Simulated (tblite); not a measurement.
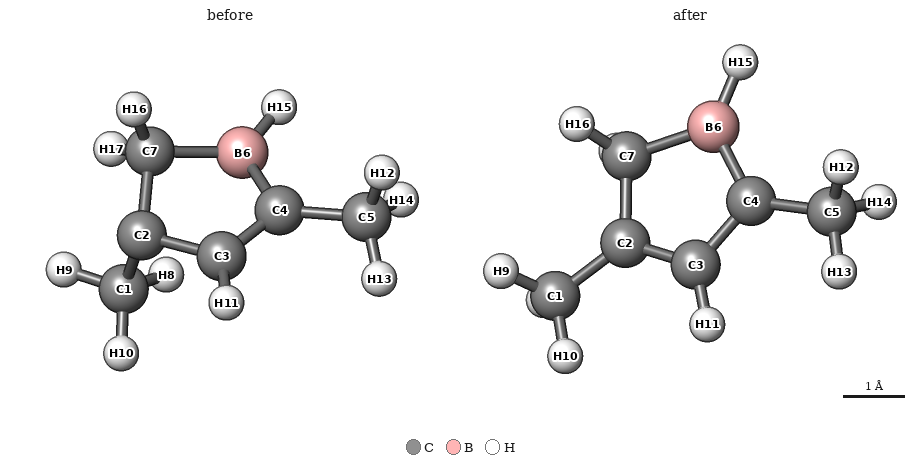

The structure of C$_{6}$H$_{10}$B (multiplicity 2) before (left) and after (right) a relaxation, at one scale.

A ball-and-stick model, seen at a tilt.

Theory: tblite, GFN2-xTB geometry optimisation, gas phase. 

> Summarise the run.

After 110 geometry steps the energy has fallen by 1.834 eV. The largest move after the best rigid fit is that of H8, 1.44 Å. By element the largest moves are H 1.44 Å, C 0.76 Å, B 0.62 Å. Some distances before and after: C2–C3 1.508 → 1.370 Å, C3–C4 1.337 → 1.407 Å, C4–B6 1.570 → 1.524 Å, C1–C2 1.520 → 1.484 Å. Among the angles between lasting bonds that change: C1–C2–C7 104.3° → 122.4°, C1–C2–C3 111.3° → 126.4°, H16–C7–H17 115.3° → 105.2°. Groups turn about C4–C5 by about 35°.

The GFN2-xTB geometry optimisation behind this (17 atoms in its input) took 0.64 s of wall time on one thread of Arm Neoverse V1, with a peak memory of 0.18 GiB. The host was shared with other jobs, which can slow a run.
